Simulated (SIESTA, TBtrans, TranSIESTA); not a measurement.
# 1 layer of KF(001) between Na(100) leads: electron transport, first of a series, part 4 of 5

Aim: the trend of the conductance over a series that starts from 1 layer of KF(001) between Na(100) leads. The current runs along the third cell vector; the first and last atoms are layers of the leads.

SIESTA 5.4.2, TranSIESTA 5.4.2 and TBtrans 5.4.2; PBE, numerical atomic orbitals (DZP), PseudoDojo norm-conserving files converted to PSML; Green functions with half-infinite leads (the session's first sound run).

So far, transmission at the Fermi level: step 4 (transmission at zero bias, 15 atoms, case layers 1) 0.140; step 6 (16 atoms, case layers 2) 0.0232. Also open channels of the lead: step 4 1.23.

## 8. T(E) at 0 V, 19 atoms, case layers 3

This step: PBE, numerical atomic orbitals (DZP), PseudoDojo norm-conserving files converted to PSML; open system by non-equilibrium Green functions (TBtrans 5.4.2).

Contents of TBT.fdf:

```
TS.Voltage 0 eV
%block TBT.k
  12 0 0 0.0
  0 12 0 0.0
  0 0 1 0.0
%endblock TBT.k
%block TBT.Contour.line
  from -1.02 eV to 1.02 eV
  delta 0.04 eV
  method mid-rule
%endblock TBT.Contour.line
TBT.T.Bulk true
TBT.DOS.Gf true
TBT.T.Eig 0
TBT.Elecs.Eta 0.0001 eV
%include DEV.fdf
```

Command:

```
> OMP_NUM_THREADS=1 mpirun -n 4 tbtrans TBT.fdf > s2.tbt0.out
```

Log:

```text
[set-up: chosen lines alone; mixer, timer, moment and ruler lines and repeats of a warning are left out throughout]
                           *  WELCOME TO TBtrans  *
reinit: Reading from file TBT.fdf
reinit: System Label: DEV
tbt: Number of transport k-points = 74
tbt: Electronic temperature (reference)             =  300.0000 K
tbt: No applied bias
tbt:           >> Electrodes <<
tbt: >> Left
tbt:   Chemical shift                               =    0.000000 eV
tbt:   Electronic temperature                       =  300.000000 K
[...]
tbt:   Chemical shift                               =    0.000000 eV
tbt:   Electronic temperature                       =  300.000000 K
tbt:   Electrode self-energy imaginary Eta          =  0.1000E-03 eV
ts:              >> TBtrans contour <<
 Left principal cell is perfect!
 Right principal cell is perfect!
Region (11): [A]-device
  [ 5 -- 15 ]
  [ 1 -- 4 ]
  [ 16 -- 19 ]
  [ 12 -- 15 ]
Region (3): [TRI] device region
tbt: [memory] sum of electrode and sparse: 1.826 MB
tbt: Estimated file size of DEV.TBT.nc: 2.684 MB
[...]
Currents (ensure entire Fermi function window):
Left -> Right, V [V] / I [A]:  0.00000     V /  0.00000     A
Left -> Right, V [V] / P [W]:  0.00000     V /  0.00000     W
```

It took 7.4 s on 4 MPI ranks of Arm Neoverse V2, shared host; peak memory 0.18 GiB.

One spin. The transmission by energy, zero at the Fermi level:

| energy (eV) | transmission |
| --- | --- |
| -1.000 | 7.4e-4 |
| -0.880 | 8.4e-4 |
| -0.760 | 9.7e-4 |
| -0.640 | 0.00112 |
| -0.520 | 0.00132 |
| -0.400 | 0.00158 |
| -0.280 | 0.00192 |
| -0.160 | 0.00238 |
| -0.040 | 0.00302 |
| 0.000 | 0.00328 |
| 0.040 | 0.00358 |
| 0.160 | 0.00470 |
| 0.280 | 0.00635 |
| 0.400 | 0.00881 |
| 0.520 | 0.0126 |
| 0.640 | 0.0185 |
| 0.760 | 0.0276 |
| 0.880 | 0.0414 |
| 1.000 | 0.0605 |

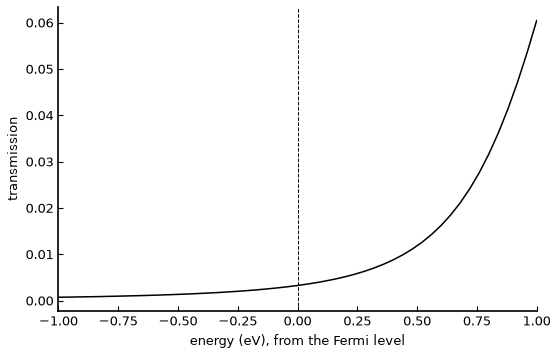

Transmission, plotted against energy.

The conductance is 0.00330 G0, 0.024 times that of the case layers 1. The thermopower is negative, since T(E) rises through the Fermi level. Per area that is a resistance of 0.689 Ω µm².

## 9. The junction at zero bias, 20 atoms, case layers 4

This step: PBE, numerical atomic orbitals (DZP), PseudoDojo norm-conserving files converted to PSML; open system by non-equilibrium Green functions (TranSIESTA 5.4.2).

System of this step: 4 layers of KF(001) between Na(100) leads. The cell holds 20 atoms: 12 Na, 4 F and 4 K. Its edges and angles: a = 4.200 Å, b = 4.200 Å, c = 35.900 Å, α = 90.0°, β = 90.0°, γ = 90.0°. Regions: left electrode layer, 4 atoms (4 Na); scattering region, 12 atoms (4 Na, 4 F and 4 K); right electrode layer, 4 atoms (4 Na). The structure's axis is c.

Changed here: layers 4.

Contents of DEV.fdf:

```
SystemLabel DEV
NumberOfAtoms 20
NumberOfSpecies 3
%block ChemicalSpeciesLabel
  1 11 Na
  2 9 F
  3 19 K
%endblock ChemicalSpeciesLabel
LatticeConstant 1.0 Ang
%block LatticeVectors
  4.200000 0.000000 0.000000
  0.000000 4.200000 0.000000
  0.000000 0.000000 35.900000
%endblock LatticeVectors
AtomicCoordinatesFormat Ang
%block AtomicCoordinatesAndAtomicSpecies
  0.000000 0.000000 1.050000 1
  2.100000 2.100000 3.150000 1
  0.000000 0.000000 5.250000 1
  2.100000 2.100000 7.350000 1
  0.000000 0.000000 9.450000 1
  2.100000 2.100000 11.550000 1
  2.100000 2.100000 14.050000 2
  0.000000 0.000000 14.050000 3
  0.000000 0.000000 16.650000 2
  2.100000 2.100000 16.650000 3
  2.100000 2.100000 19.250000 2
  0.000000 0.000000 19.250000 3
  0.000000 0.000000 21.850000 2
  2.100000 2.100000 21.850000 3
  0.000000 0.000000 24.350000 1
  2.100000 2.100000 26.450000 1
  0.000000 0.000000 28.550000 1
  2.100000 2.100000 30.650000 1
  0.000000 0.000000 32.750000 1
  2.100000 2.100000 34.850000 1
%endblock AtomicCoordinatesAndAtomicSpecies
XC.Functional GGA
XC.Authors PBE
PAO.BasisSize DZP
PAO.EnergyShift 0.01 Ry
PAO.SplitNorm 0.15
Mesh.Cutoff 300 Ry
ElectronicTemperature 300 K
Spin non-polarized
MaxSCFIterations 200
SCF.MustConverge true
SCF.DM.Tolerance 0.002
SCF.H.Tolerance 0.03 eV
TS.SCF.DM.Tolerance 0.0001
TS.SCF.H.Tolerance 2.205e-04 Ry
SCF.Mixer.Method Pulay
SCF.Mixer.Weight 0.05
SCF.Mixer.History 10
WriteMullikenPop 1
%block kgrid.MonkhorstPack
  6 0 0 0.0
  0 6 0 0.0
  0 0 2 0.0
%endblock kgrid.MonkhorstPack
%block TS.Elecs
  Left
  Right
%endblock TS.Elecs
%block TS.Elec.Left
  HS ELEC.TSHS
  DM-init bulk
  chemical-potential Left
  semi-inf-direction -A3
  electrode-position 1
  bulk true
  Eta 0.0001 eV
  Out-of-core true
  tbt.Out-of-core false
%endblock TS.Elec.Left
%block TS.Elec.Right
  HS ELEC.TSHS
  DM-init bulk
  chemical-potential Right
  semi-inf-direction +A3
  electrode-position end -1
  bulk true
  Eta 0.0001 eV
  Out-of-core true
  tbt.Out-of-core false
%endblock TS.Elec.Right
%block TS.ChemPots
  Left
  Right
%endblock TS.ChemPots
%block TS.ChemPot.Left
  mu V/2
  contour.eq
    begin
      C-Left
      T-Left
    end
%endblock TS.ChemPot.Left
%block TS.Contour.C-Left
  part circle
  from -80.0 eV + V/2 to -10 kT + V/2
  points 40
  method g-legendre
%endblock TS.Contour.C-Left
%block TS.Contour.T-Left
  part tail
  from prev to inf
  points 10
  method g-fermi
%endblock TS.Contour.T-Left
%block TS.ChemPot.Right
  mu -V/2
  contour.eq
    begin
      C-Right
      T-Right
    end
%endblock TS.ChemPot.Right
%block TS.Contour.C-Right
  part circle
  from -80.0 eV - V/2 to -10 kT - V/2
  points 40
  method g-legendre
%endblock TS.Contour.C-Right
%block TS.Contour.T-Right
  part tail
  from prev to inf
  points 10
  method g-fermi
%endblock TS.Contour.T-Right
TS.Elecs.Neglect.Principal true
TS.Contours.Eq.Pole 2.5 eV
%block TS.Contours.nEq
  neq
%endblock TS.Contours.nEq
%block TS.Contour.nEq.neq
  part line
  from -|V|/2 - 5 kT to |V|/2 + 5 kT
  delta 0.02 eV
  method mid-rule
%endblock TS.Contour.nEq.neq
Diag.ParallelOverK true
SaveElectrostaticPotential true
DM.UseSaveDM true
SolutionMethod transiesta
TS.Voltage 0 eV
TS.SCF.dQ.Converge false
TS.Contours.nEq.Eta 0.005 eV
```

Command:

```
> OMP_NUM_THREADS=1 mpirun -n 4 siesta DEV.fdf > s3.scf0.out
```

Log:

```text
[...]
initatomlists: Number of atoms, orbitals, and projectors:     20   196   220
siesta: k-grid: Number of k-points = 46
ts: Voltage                                         =    0.0000 Volts
Attempting to read DM, EDM from TSDE file... Failed...
Attempting to read DM from file... Failed...
InitMesh: MESH = 48 x 48 x 384 = 884736
[...]
iscf     Eharris(eV)        E_KS(eV)     FreeEng(eV)     dDmax    Ef(eV) dHmax(eV)
[...]
ts-scf:   18   -23712.024279   -23712.086242   -23712.086242  0.001089 -3.241339  0.005992
[...]
ts-scf:   20   -23712.089338   -23712.085133   -23712.085133  0.000112 -3.241339  0.003342
ts-q:    99.931    35.781     0.150    35.781     0.150  0.120E-01
ts-scf:   21   -23712.081784   -23712.083452   -23712.083452  0.000040 -3.241339  0.002003
[...]
SCF Convergence by DM+H criterion
max |DM_out - DM_in|         :     0.0000395655
max |H_out - H_in|      (eV) :     0.0020034575
     Q(TS) - Q(dev)          :     0.0119836902
SCF cycle converged after 21 iterations
Total charge                  [Q]  :    172.01198
Excess charge                [dQ]  :  1.19837E-02
siesta:         Total =  -20879.046338
siesta:         Fermi =      -3.241339
Job completed
```

Wall time 54 s (4 MPI ranks); peak memory 1.1 GiB.

The potential energy less E_F, planar mean oscillates, so the rows of the table below give means over windows of 2.15 Å about each position, cut where the curve ends. Its first 14 maxima inside the range that stand out by 2 % of the span (Å: eV): 2.1: 0.671, 4.2: 0.699, 6.3: 0.728, 8.4: 0.642, 10.6: 0.798, 12.8: 0.496, 15.3: 0.337, 17.9: 0.346, 20.6: 0.338, 23.1: 0.498, 25.4: 0.826, 27.6: 0.628, 29.5: 0.725, 31.7: 0.701. Its first 14 minima: 1.1: -3.01, 3.1: -3.02, 5.2: -3.07, 7.4: -3.06, 9.4: -3.04, 11.6: -3.35, 14.0: -14.5, 16.6: -14.6, 19.3: -14.6, 21.9: -14.5, 24.3: -3.35, 26.5: -3.04, 28.5: -3.06, 30.7: -3.07.

Electrostatic, planar mean. The potential energy less E_F, planar mean by z; means over each step:

| z (Å) | potential energy less E_F, planar mean (eV) |
| --- | --- |
| 1.07 | -0.749 |
| 3.22 | -0.734 |
| 5.37 | -0.706 |
| 7.52 | -0.735 |
| 9.67 | -0.666 |
| 11.82 | -0.967 |
| 13.97 | -5.20 |
| 16.12 | -4.97 |
| 18.27 | -3.44 |
| 20.42 | -2.72 |
| 22.57 | -4.33 |
| 24.72 | -0.858 |
| 26.87 | -0.728 |
| 29.02 | -0.720 |
| 31.17 | -0.739 |
| 33.32 | -0.770 |
| 35.47 | -1.30 |

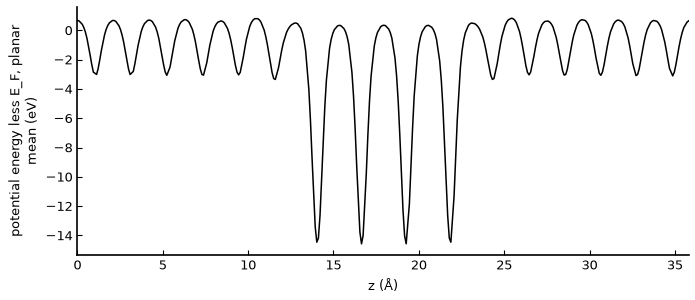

Potential energy less E_F, planar mean, plotted against z.

The open region is not held to a fixed charge; it ends 0.012 electron over neutrality, which is small.

## 10. T(E) at 0 V, 20 atoms, case layers 4

This step: PBE, numerical atomic orbitals (DZP), PseudoDojo norm-conserving files converted to PSML; open system by non-equilibrium Green functions (TBtrans 5.4.2).

TBT.fdf is that of step 8.

Command:

```
> OMP_NUM_THREADS=1 mpirun -n 4 tbtrans TBT.fdf > s3.tbt0.out
```

Log:

```text
[set-up: chosen lines alone; mixer, timer, moment and ruler lines and repeats of a warning are left out throughout]
                           *  WELCOME TO TBtrans  *
reinit: Reading from file TBT.fdf
reinit: System Label: DEV
tbt: Number of transport k-points = 74
tbt: Electronic temperature (reference)             =  300.0000 K
tbt: No applied bias
tbt:           >> Electrodes <<
tbt: >> Left
tbt:   Chemical shift                               =    0.000000 eV
tbt:   Electronic temperature                       =  300.000000 K
[...]
tbt:   Chemical shift                               =    0.000000 eV
tbt:   Electronic temperature                       =  300.000000 K
tbt:   Electrode self-energy imaginary Eta          =  0.1000E-03 eV
ts:              >> TBtrans contour <<
 Left principal cell is perfect!
 Right principal cell is perfect!
Region (12): [A]-device
  [ 5 -- 16 ]
  [ 1 -- 4 ]
  [ 17 -- 20 ]
  [ 12 -- 16 ]
Region (3): [TRI] device region
tbt: [memory] sum of electrode and sparse: 2.002 MB
tbt: Estimated file size of DEV.TBT.nc: 2.871 MB
[...]
Currents (ensure entire Fermi function window):
Left -> Right, V [V] / I [A]:  0.00000     V /  0.00000     A
Left -> Right, V [V] / P [W]:  0.00000     V /  0.00000     W
```

The job ended after 7.7 s (4 MPI ranks; peak memory 0.19 GiB).

One spin. Transmission against energy, zero at the Fermi level:

| energy (eV) | transmission |
| --- | --- |
| -1.000 | 5.6e-5 |
| -0.920 | 6.4e-5 |
| -0.800 | 7.8e-5 |
| -0.720 | 9.1e-5 |
| -0.600 | 1.2e-4 |
| -0.520 | 1.4e-4 |
| -0.400 | 1.8e-4 |
| -0.320 | 2.3e-4 |
| -0.200 | 3.2e-4 |
| -0.120 | 4.1e-4 |
| 0.000 | 6.1e-4 |
| 0.120 | 9.5e-4 |
| 0.200 | 0.00132 |
| 0.320 | 0.00227 |
| 0.400 | 0.00340 |
| 0.480 | 0.00527 |
| 0.600 | 0.0109 |
| 0.720 | 0.0236 |
| 0.800 | 0.0376 |
| 0.880 | 0.0547 |
| 1.000 | 0.0776 |

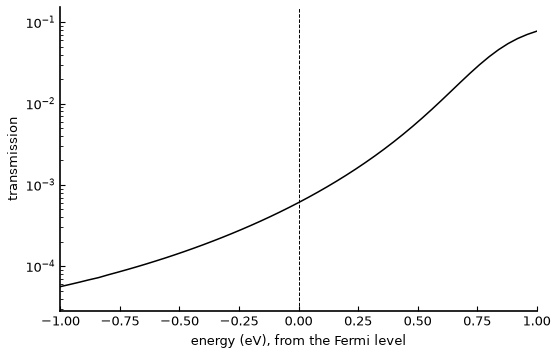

Transmission, plotted against energy.

The conductance is 6.2e-4 G0, 0.0044 times that of the case layers 1. The thermopower is negative, since T(E) rises through the Fermi level. Per area that is a resistance of 3.69 Ω µm².

## 11. Self-consistent junction, 0 V, 23 atoms, case layers 5

This step: PBE, numerical atomic orbitals (DZP), PseudoDojo norm-conserving files converted to PSML; open system by non-equilibrium Green functions (TranSIESTA 5.4.2).

System of this step: 5 layers of KF(001) between Na(100) leads. The cell holds 23 atoms: 13 Na, 5 F and 5 K. Cell: a = 4.200 Å, b = 4.200 Å, c = 40.600 Å, α = 90.0°, β = 90.0°, γ = 90.0°. Regions: left electrode layer, 4 atoms (4 Na); scattering region, 15 atoms (5 Na, 5 F and 5 K); right electrode layer, 4 atoms (4 Na). The structure's axis is c.

Changed here: layers 5.

DEV.fdf, as its differences from that of step 9:

```diff
@@ -1,3 +1,3 @@
 SystemLabel DEV
-NumberOfAtoms 20
+NumberOfAtoms 23
 NumberOfSpecies 3
@@ -12,3 +12,3 @@
   0.000000 4.200000 0.000000
-  0.000000 0.000000 35.900000
+  0.000000 0.000000 40.600000
 %endblock LatticeVectors
@@ -30,8 +30,11 @@
   2.100000 2.100000 21.850000 3
-  0.000000 0.000000 24.350000 1
-  2.100000 2.100000 26.450000 1
-  0.000000 0.000000 28.550000 1
-  2.100000 2.100000 30.650000 1
-  0.000000 0.000000 32.750000 1
-  2.100000 2.100000 34.850000 1
+  2.100000 2.100000 24.450000 2
+  0.000000 0.000000 24.450000 3
+  2.100000 2.100000 26.950000 1
+  0.000000 0.000000 29.050000 1
+  2.100000 2.100000 31.150000 1
+  0.000000 0.000000 33.250000 1
+  2.100000 2.100000 35.350000 1
+  0.000000 0.000000 37.450000 1
+  2.100000 2.100000 39.550000 1
 %endblock AtomicCoordinatesAndAtomicSpecies
```

Command:

```
> OMP_NUM_THREADS=1 mpirun -n 4 siesta DEV.fdf > s4.scf0.out
```

Log:

```text
[...]
initatomlists: Number of atoms, orbitals, and projectors:     23   227   259
siesta: k-grid: Number of k-points = 46
ts: Voltage                                         =    0.0000 Volts
Attempting to read DM, EDM from TSDE file... Failed...
Attempting to read DM from file... Failed...
InitMesh: MESH = 48 x 48 x 432 = 995328
[...]
iscf     Eharris(eV)        E_KS(eV)     FreeEng(eV)     dDmax    Ef(eV) dHmax(eV)
[...]
ts-scf:   96   -26445.249686   -26445.252802   -26445.252802  0.000149 -3.307532  0.014747
[...]
ts-scf:   98   -26445.259708   -26445.260179   -26445.260179  0.000119 -3.307532  0.004354
ts-q:   124.844    35.781     0.145    35.781     0.228 -0.249E-02
ts-scf:   99   -26445.267179   -26445.263684   -26445.263684  0.000085 -3.307532  0.001041
[...]
SCF Convergence by DM+H criterion
max |DM_out - DM_in|         :     0.0000846771
max |H_out - H_in|      (eV) :     0.0010406649
     Q(TS) - Q(dev)          :    -0.0024899219
SCF cycle converged after 99 iterations
Total charge                  [Q]  :    196.99751
Excess charge                [dQ]  : -2.48992E-03
siesta:         Total =  -23612.226570
siesta:         Fermi =      -3.307532
Job completed
```

It took 3.7 min on 4 MPI ranks; peak memory 1.2 GiB.

The potential energy less E_F, planar mean oscillates, so the rows of the table below give means over windows of 2.16 Å about each position, cut where the curve ends. Its first 14 maxima inside the range that stand out by 2 % of the span (Å: eV): 2.1: 0.737, 4.2: 0.739, 6.4: 0.711, 8.4: 0.638, 10.4: 0.819, 12.7: 0.491, 15.3: 0.359, 18.0: 0.354, 20.6: 0.376, 23.1: 0.360, 25.8: 0.506, 28.0: 0.833, 30.1: 0.685, 32.2: 0.709. Its first 14 minima: 1.1: -2.93, 3.1: -3.00, 5.3: -3.05, 7.3: -3.08, 9.5: -2.99, 11.6: -3.37, 14.1: -14.3, 16.6: -14.5, 19.3: -14.5, 21.8: -14.4, 24.5: -14.0, 27.0: -3.35, 29.1: -2.87, 31.2: -3.01.

Electrostatic, planar mean. Potential energy less E_F, planar mean against z; means over each step:

| z (Å) | potential energy less E_F, planar mean (eV) |
| --- | --- |
| 1.08 | -0.679 |
| 3.24 | -0.676 |
| 5.40 | -0.677 |
| 7.56 | -0.732 |
| 9.72 | -0.657 |
| 11.88 | -0.963 |
| 14.04 | -5.17 |
| 16.20 | -5.01 |
| 18.36 | -3.82 |
| 20.52 | -2.58 |
| 22.68 | -4.09 |
| 24.84 | -4.99 |
| 27.00 | -0.915 |
| 29.16 | -0.647 |
| 31.32 | -0.705 |
| 33.48 | -0.720 |
| 35.64 | -0.707 |
| 37.80 | -0.701 |
| 39.96 | -1.10 |

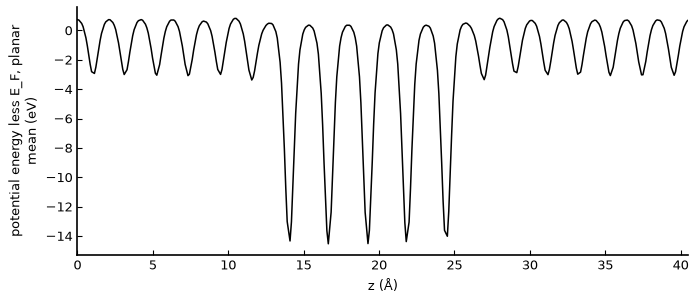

Potential energy less E_F, planar mean against z.

The open region is not held to a fixed charge; it ends 0.0025 electron under neutrality, which is small.

## 12. Transmission at zero bias, 23 atoms, case layers 5

This step: PBE, numerical atomic orbitals (DZP), PseudoDojo norm-conserving files converted to PSML; open system by non-equilibrium Green functions (TBtrans 5.4.2).

TBT.fdf is that of step 10.

Command:

```
> OMP_NUM_THREADS=1 mpirun -n 4 tbtrans TBT.fdf > s4.tbt0.out
```

Log:

```text
[set-up: chosen lines alone; mixer, timer, moment and ruler lines and repeats of a warning are left out throughout]
                           *  WELCOME TO TBtrans  *
reinit: Reading from file TBT.fdf
reinit: System Label: DEV
tbt: Number of transport k-points = 74
tbt: Electronic temperature (reference)             =  300.0000 K
tbt: No applied bias
tbt:           >> Electrodes <<
tbt: >> Left
tbt:   Chemical shift                               =    0.000000 eV
tbt:   Electronic temperature                       =  300.000000 K
[...]
tbt:   Chemical shift                               =    0.000000 eV
tbt:   Electronic temperature                       =  300.000000 K
tbt:   Electrode self-energy imaginary Eta          =  0.1000E-03 eV
ts:              >> TBtrans contour <<
 Left principal cell is perfect!
 Right principal cell is perfect!
Region (15): [A]-device
  [ 5 -- 19 ]
  [ 1 -- 4 ]
  [ 20 -- 23 ]
  [ 16 -- 19 ]
Region (3): [TRI] device region
tbt: [memory] sum of electrode and sparse: 2.316 MB
tbt: Estimated file size of DEV.TBT.nc: 3.317 MB
[...]
Currents (ensure entire Fermi function window):
Left -> Right, V [V] / I [A]:  0.00000     V /  0.00000     A
Left -> Right, V [V] / P [W]:  0.00000     V /  0.00000     W
```

It took 8.5 s on 4 MPI ranks; peak memory 0.19 GiB.

One spin. Table of transmission by energy, zero at the Fermi level:

```csv
energy (eV),transmission
-1.000,7.2e-6
-0.880,9.0e-6
-0.760,1.2e-5
-0.640,1.5e-5
-0.520,2.1e-5
-0.400,3.0e-5
-0.280,4.4e-5
-0.160,6.8e-5
-0.040,1.1e-4
0.000,1.3e-4
0.040,1.6e-4
0.160,2.9e-4
0.280,5.9e-4
0.400,0.00137
0.520,0.00382
0.640,0.0127
0.760,0.0357
0.880,0.0591
1.000,0.0654
```

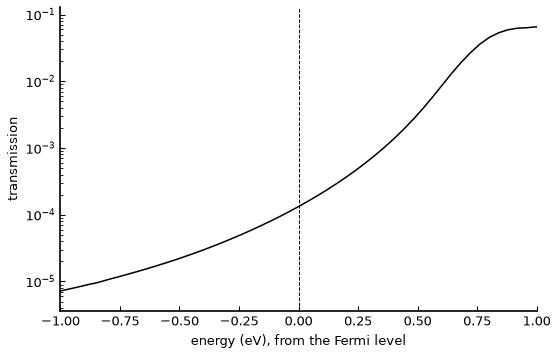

Transmission, plotted against energy.

The conductance is 1.4e-4 G0, 9.7e-4 times that of the case layers 1. The thermopower is negative, since T(E) rises through the Fermi level. Per area that is a resistance of 16.7 Ω µm².

(Part 4 of 5 ends here.)

[Logs are printed without paths, hosts, clocks, repeated set-up lines and the standing remarks that a program may print on its own settings, such as how far it seeks lower states.]

[Hosts, paths, dates, database ids (printed as entryN), source tags and the programs' standing remarks are cut or masked in the printed files.]

[The hand estimate by Mott's formula is printed only where it lies within 25 % of the full integral.]
